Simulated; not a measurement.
# The potential across 1T-NiF₂ monolayer

1T-NiF₂ monolayer between vacuum on both sides (PBE-D3(BJ), 24 × 24 k-points in the plane). The curve is the electrostatic potential energy of an electron, averaged over planes parallel to the surface; zero is the valence edge.

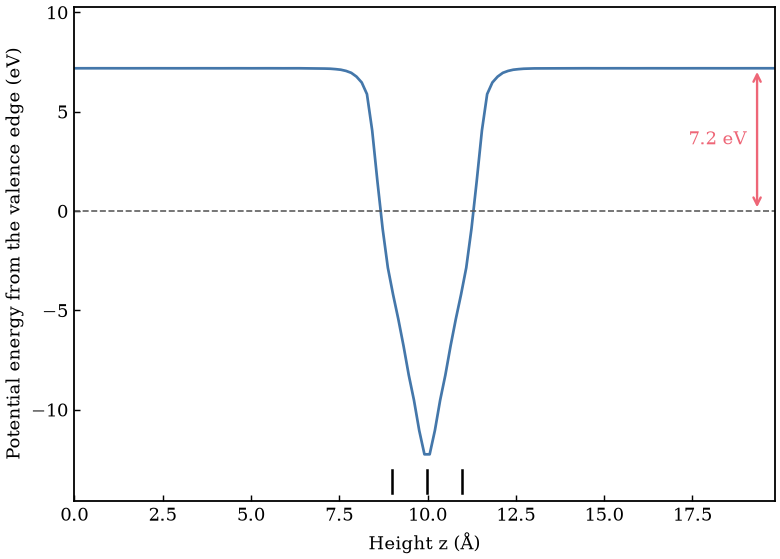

Away from the layers the potential is flat, and its height above the valence edge is the ionisation energy: 7.2 eV on both faces. The ticks at the foot mark the three atomic layers, 2.0 Å from the first to the last. Near the atoms the curve depends on how their cores are smoothed; only its flat parts count here. PBE puts the valence edge too high as a rule, so measured ionisation energies tend to be larger. Whether such a sheet can be made isn't tested here.

Values given without a source come from calculations.

Run time: 35 s on 2 threads of Intel Xeon at 2.70GHz, shared host (SCF, bands and DOS, PBE-D3(BJ), spin-polarised, NiF2, 3 atoms, k-mesh 24×24×1, cutoff 420 eV).
